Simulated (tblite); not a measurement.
Geometry relaxation, with input and output: C₅H₁₆N₂Si₂ (part 1 of 2)

C₅H₁₆N₂Si₂, computed with GFN2-xTB geometry optimisation, gas phase (tblite 0.8.0).

It belongs to a series of runs on one base structure; here: constitutional isomer.

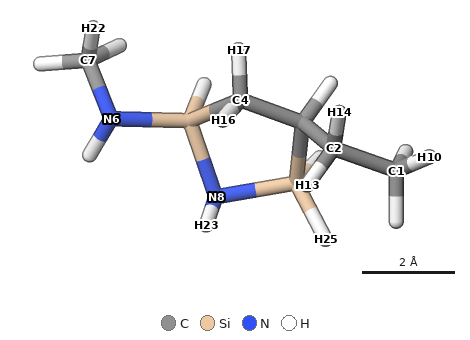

Fig. 1: The starting structure (stick view, seen at a tilt; atoms are numbered from 1 in the order of the input). Bond lengths as drawn: C–C 1.50 to 1.53 Å, C–H 1.09 to 1.13 Å, C–N 1.46 Å, C–Si 1.85 to 1.88 Å, H–N 1.04 to 1.05 Å, H–Si 1.45 to 1.47 Å and N–Si 1.79 Å.

Input file:
```
{"job": {"kind": "relax", "xc": "GFN2-xTB", "basis": "xTB"}, "charge": 0, "multiplicity": 1}
C     -3.470700     0.168700     0.560300
C     -2.264500     0.772800    -0.157500
C     -1.029000     0.377500     0.631200
C      0.190600     0.942800    -0.024100
Si     1.519000    -0.384900     0.121300
N      2.854200    -0.111900    -1.032100
C      3.913400     0.544000    -0.276900
N      0.540400    -1.824300    -0.313400
Si    -0.912700    -1.464000     0.675400
H     -4.271100     0.929900     0.575300
H     -3.135700    -0.158800     1.555800
H     -3.832200    -0.722600    -0.004600
H     -2.213200     0.443700    -1.195700
H     -2.369900     1.872500    -0.166200
H     -1.118500     0.806100     1.660400
H      0.037600     1.192100    -1.074900
H      0.584000     1.834100     0.504800
H      1.953700    -0.541100     1.500400
H      3.156800    -1.039700    -1.388100
H      4.909600     0.218900    -0.611800
H      3.734800     0.268700     0.802100
H      3.757600     1.642600    -0.392800
H      0.206200    -1.762000    -1.307100
H     -0.704700    -1.852500     2.081400
H     -2.046700    -2.128500     0.064900
```

The first line tells a small driver script what to run in tblite; the rest is the geometry in Å.

Hardware: 1 CPU thread, shared host.

Launched with:
```bash
OMP_NUM_THREADS=1 python <driver script> task.json out
```

Output:
```
step      E/eV     max force
  0    -766.66433    2.095
  1    -766.99626    1.049
  2    -767.13549    0.726
  3    -767.19289    0.620
  4    -767.27107    0.514
  5    -767.31789    0.497
  6    -767.35865    0.502
  7    -767.39432    0.376
  8    -767.42436    0.315
  9    -767.44967    0.317
 10    -767.47174    0.274
 11    -767.49138    0.296
 12    -767.50942    0.256
 13    -767.52417    0.238
 14    -767.53609    0.208
 15    -767.54881    0.247
 16    -767.56410    0.302
 17    -767.58036    0.251
 18    -767.59484    0.238
 19    -767.60826    0.227
 20    -767.62262    0.377
 21    -767.63904    0.428
 22    -767.65643    0.413
 23    -767.67653    0.281
 24    -767.68834    0.221
 25    -767.70106    0.230
 26    -767.71637    0.312
 27    -767.73217    0.385
 28    -767.74446    0.404
 29    -767.75918    0.402
 30    -767.77600    0.462
 31    -767.79829    0.349
 32    -767.81729    0.336
 33    -767.84745    0.417
 34    -767.86841    0.499
 35    -767.86279    1.431
 36    -767.89643    0.249
 37    -767.90293    0.187
 38    -767.91565    0.201
 39    -767.92570    0.265
 40    -767.93769    0.238
 41    -767.94646    0.195
 42    -767.95470    0.202
 43    -767.96364    0.271
 44    -767.97412    0.291
 45    -767.98500    0.226
 46    -767.99291    0.438
 47    -768.00320    0.264
 48    -768.01329    0.240
 49    -768.02833    0.249
 50    -768.03654    0.197
 51    -768.04520    0.226
 52    -768.05202    0.201
 53    -768.05923    0.187
 54    -768.06499    0.269
 55    -768.06989    0.134
 56    -768.07261    0.102
 57    -768.07452    0.080
 58    -768.07619    0.083
 59    -768.07803    0.074
 60    -768.07946    0.080
 61    -768.08094    0.082
 62    -768.08257    0.077
 63    -768.08420    0.082
 64    -768.08552    0.060
 65    -768.08654    0.053
 66    -768.08734    0.068
 67    -768.08805    0.068
 68    -768.08877    0.053
 69    -768.08953    0.056
 70    -768.09032    0.062
 71    -768.09106    0.060
 72    -768.09173    0.057
 73    -768.09239    0.055
 74    -768.09318    0.071
 75    -768.09410    0.096
 76    -768.09498    0.082
 77    -768.09569    0.058
 78    -768.09631    0.070
 79    -768.09699    0.068
 80    -768.09776    0.087
 81    -768.09847    0.068
 82    -768.09903    0.039
 83    -768.09945    0.046
 84    -768.09982    0.049
 85    -768.10018    0.047
 86    -768.10052    0.034
 87    -768.10079    0.030
 88    -768.10102    0.027
 89    -768.10120    0.030
 90    -768.10136    0.022
 91    -768.10148    0.024
 92    -768.10161    0.025
 93    -768.10176    0.030
 94    -768.10192    0.032
 95    -768.10206    0.025
 96    -768.10216    0.025
 97    -768.10225    0.022
 98    -768.10235    0.024
 99    -768.10246    0.021
100    -768.10255    0.018
101    -768.10261    0.015
102    -768.10266    0.016
103    -768.10271    0.017
104    -768.10279    0.018
105    -768.10286    0.016
106    -768.10294    0.018
107    -768.10304    0.022
108    -768.10316    0.022
109    -768.10329    0.022
110    -768.10339    0.020
111    -768.10347    0.020
112    -768.10355    0.019
113    -768.10367    0.025
114    -768.10385    0.034
115    -768.10404    0.035
116    -768.10422    0.027
117    -768.10439    0.027
118    -768.10456    0.022
119    -768.10469    0.020
120    -768.10478    0.027
121    -768.10484    0.022
122    -768.10489    0.021
123    -768.10496    0.024
124    -768.10504    0.024
125    -768.10513    0.022
126    -768.10521    0.025
127    -768.10528    0.018
128    -768.10535    0.015
129    -768.10541    0.015
130    -768.10547    0.022
131    -768.10554    0.023
132    -768.10560    0.018
133    -768.10567    0.017
134    -768.10575    0.018
135    -768.10581    0.017
136    -768.10585    0.011
137    -768.10588    0.013
138    -768.10592    0.012
139    -768.10596    0.013
140    -768.10600    0.013
141    -768.10604    0.013
142    -768.10609    0.021
143    -768.10617    0.027
144    -768.10628    0.026
145    -768.10638    0.019
146    -768.10644    0.018
147    -768.10649    0.015
148    -768.10653    0.013
149    -768.10659    0.014
150    -768.10663    0.014
151    -768.10667    0.014
152    -768.10670    0.012
153    -768.10674    0.011
154    -768.10678    0.016
155    -768.10682    0.018
156    -768.10685    0.013
157    -768.10687    0.009
```

Trajectory as extended XYZ (Å, eV, eV/Å), 9 of the 158 frames kept, from step=0 to step=157:
```
25
Properties=species:S:1:pos:R:3:forces:R:3 step=0 energy=-766.66433
C    -3.4707    0.1687    0.5603   -0.5910  -0.1890  -0.6960
C    -2.2645    0.7728   -0.1575   -0.4790   0.6370   0.5220
C    -1.0290    0.3775    0.6312   -0.5950   1.3180   0.2190
C     0.1906    0.9428   -0.0241    1.8130   0.8520   0.3550
Si    1.5190   -0.3849    0.1213    0.0180  -0.8990  -1.8920
N     2.8542   -0.1119   -1.0321   -0.7320  -1.3910   0.7760
C     3.9134    0.5440   -0.2769   -0.3230   0.0340   0.6030
N     0.5404   -1.8243   -0.3134   -1.0600   1.2410  -0.1590
Si   -0.9127   -1.4640    0.6754    0.9440  -1.8430  -0.0730
H    -4.2711    0.9299    0.5753    0.2010  -0.6700   0.3870
H    -3.1357   -0.1588    1.5558   -0.7160   0.3140  -0.3430
H    -3.8322   -0.7226   -0.0046    0.0750   0.6970   0.6130
H    -2.2132    0.4437   -1.1957    0.0980  -0.0600   0.0650
H    -2.3699    1.8725   -0.1662    0.1180  -0.2620  -0.0860
H    -1.1185    0.8061    1.6604   -0.0220  -0.2410  -0.6510
H     0.0376    1.1921   -1.0749   -0.1050   0.1460   0.1460
H     0.5840    1.8341    0.5048   -0.5710  -0.0270  -0.4760
H     1.9537   -0.5411    1.5004    0.0250  -0.2170   0.2060
H     3.1568   -1.0397   -1.3881   -0.1080   1.0120   0.2110
H     4.9096    0.2189   -0.6118   -0.4180   0.3810   0.1810
H     3.7348    0.2687    0.8021    1.1430   0.6810  -0.8390
H     3.7576    1.6426   -0.3928    0.3890  -0.8080   0.0880
H     0.2062   -1.7620   -1.3071    0.8110  -0.2850   1.1700
H    -0.7047   -1.8525    2.0814    0.0730  -0.1450  -0.2340
H    -2.0467   -2.1285    0.0649    0.0120  -0.2760  -0.0940
25
Properties=species:S:1:pos:R:3:forces:R:3 step=20 energy=-767.62262
C    -3.6326    0.2819    0.5391    0.0240   0.0650  -0.0460
C    -2.3764    0.8668   -0.1045    0.3010  -0.0250   0.1200
C    -1.1083    0.3768    0.6118    0.1840  -0.1370   0.0950
C     0.2061    0.9590    0.0429   -0.0880  -0.0400  -0.0120
Si    1.5448   -0.4106    0.1554   -0.1020   0.2300   0.1740
N     2.9379   -0.2227   -0.8365   -0.1260   0.0040   0.0450
C     4.0442    0.5706   -0.3378   -0.0310  -0.0650  -0.0150
N     0.5419   -1.7542   -0.2769    0.0690  -0.1740  -0.2350
Si   -0.9337   -1.5402    0.5980   -0.0330   0.0150  -0.0980
H    -4.4369    1.0071    0.4892   -0.1980  -0.0280   0.0070
H    -3.4559    0.0315    1.5828   -0.0110   0.0630  -0.0110
H    -3.9427   -0.6211    0.0249   -0.0500  -0.0640   0.0380
H    -2.3424    0.5725   -1.1588    0.0410   0.1300   0.0900
H    -2.4299    1.9599   -0.0529    0.1090  -0.0500  -0.0630
H    -1.1758    0.7198    1.6520   -0.0730  -0.1150  -0.0380
H     0.0300    1.1834   -1.0124    0.1330   0.1400   0.0170
H     0.4667    1.8949    0.5486   -0.0850  -0.1270  -0.1740
H     1.8837   -0.6731    1.5741    0.0790   0.0920  -0.1260
H     3.2105   -1.0247   -1.3830    0.1220   0.1110   0.0990
H     4.9737    0.3360   -0.8493   -0.0210  -0.1140  -0.1040
H     4.2057    0.4226    0.7362   -0.0360   0.0190  -0.1070
H     3.8403    1.6296   -0.5079   -0.1100  -0.0240   0.0530
H     0.5884   -2.2120   -1.1762   -0.0090   0.1230   0.3560
H    -0.6593   -2.0090    1.9587   -0.0810  -0.0210   0.0290
H    -1.9908   -2.3207   -0.0297   -0.0080  -0.0070  -0.0940
25
Properties=species:S:1:pos:R:3:forces:R:3 step=39 energy=-767.92570
C    -3.6861    0.4251    0.5272   -0.0700   0.0030   0.0340
C    -2.3478    0.9181    0.0092    0.0190   0.0230  -0.0300
C    -1.1383    0.2128    0.6176    0.1680   0.2050   0.0070
C     0.1380    0.9078    0.1061    0.1120   0.0820  -0.0420
Si    1.5765   -0.3149    0.2976   -0.1650   0.0040  -0.1530
N     2.8981   -0.2240   -0.8051   -0.0680  -0.0690   0.0160
C     4.0428    0.6044   -0.5157   -0.0050   0.0150  -0.0060
N     0.6445   -1.6955   -0.1852    0.0860  -0.1400   0.0210
Si   -0.9799   -1.6805    0.3995    0.0730   0.0630  -0.0680
H    -4.4761    1.0763    0.1654   -0.1350  -0.0210  -0.0590
H    -3.7141    0.4432    1.6122    0.0410  -0.0400   0.0970
H    -3.8839   -0.5888    0.1904    0.0120  -0.0330   0.0360
H    -2.3301    0.8067   -1.0759    0.0380  -0.0710  -0.0770
H    -2.2629    1.9913    0.2147   -0.0110  -0.0130   0.0430
H    -1.1649    0.3836    1.7003   -0.0990   0.0050   0.0220
H     0.0141    1.1453   -0.9551    0.0100  -0.0730   0.0450
H     0.2563    1.8713    0.6134    0.0690  -0.1600  -0.0180
H     2.0433   -0.3794    1.6909    0.0000  -0.0210   0.1460
H     3.1743   -1.1256   -1.1616    0.0650   0.0020  -0.0610
H     4.8196    0.4560   -1.2643   -0.0340   0.0410  -0.0380
H     4.4743    0.4041    0.4702    0.0370  -0.0330   0.0300
H     3.7311    1.6460   -0.5338   -0.0260   0.0560  -0.0040
H     1.0769   -2.5368   -0.5313   -0.0940   0.0780   0.1300
H    -1.0746   -2.3071    1.7289   -0.0480  -0.0270   0.0010
H    -1.8419   -2.4152   -0.5278    0.0290   0.1220  -0.0740
25
Properties=species:S:1:pos:R:3:forces:R:3 step=59 energy=-768.07803
C    -3.6372    0.4106    0.5695   -0.0230  -0.0110  -0.0310
C    -2.3153    0.9393    0.0310    0.0100   0.0000   0.0010
C    -1.0982    0.2314    0.6187    0.0180  -0.0320   0.0170
C     0.2024    0.8754    0.1221    0.0390   0.0050  -0.0060
Si    1.6088   -0.3602    0.4045    0.0390   0.0090   0.0550
N     2.8607   -0.2998   -0.7763    0.0030  -0.0020   0.0300
C     3.9459    0.6380   -0.6222   -0.0290   0.0130  -0.0040
N     0.6872   -1.8070    0.1793    0.0080   0.0210  -0.0040
Si   -1.0280   -1.6350    0.2485    0.0400  -0.0280   0.0560
H    -4.4669    0.8713    0.0368   -0.0370   0.0140   0.0510
H    -3.7452    0.6246    1.6306    0.0420   0.0210   0.0030
H    -3.7004   -0.6665    0.4365    0.0080  -0.0270  -0.0280
H    -2.2976    0.8181   -1.0552   -0.0240  -0.0080  -0.0110
H    -2.2510    2.0113    0.2381   -0.0030   0.0510   0.0080
H    -1.1213    0.3530    1.7071   -0.0580   0.0090   0.0130
H     0.1087    1.0933   -0.9428    0.0020  -0.0250  -0.0370
H     0.3553    1.8339    0.6196    0.0130   0.0300   0.0010
H     2.1161   -0.2733    1.7896    0.0110  -0.0240   0.0250
H     3.1779   -1.1813   -1.1484    0.0130  -0.0280   0.0200
H     4.5405    0.6853   -1.5341   -0.0050   0.0050  -0.0200
H     4.6101    0.3934    0.2157   -0.0020  -0.0340  -0.0330
H     3.5196    1.6188   -0.4306    0.0020   0.0560   0.0010
H     1.1185   -2.7128    0.1528   -0.0190   0.0160  -0.0180
H    -1.5663   -2.4628    1.3381   -0.0260   0.0210  -0.0590
H    -1.6355   -1.9749   -1.0408   -0.0200  -0.0530  -0.0310
```

The GFN2-xTB geometry optimisation behind this (25 atoms in its input) took 1.4 s on one thread of Arm Neoverse V2, with a peak memory of 0.18 GiB. The machine was shared with other jobs.
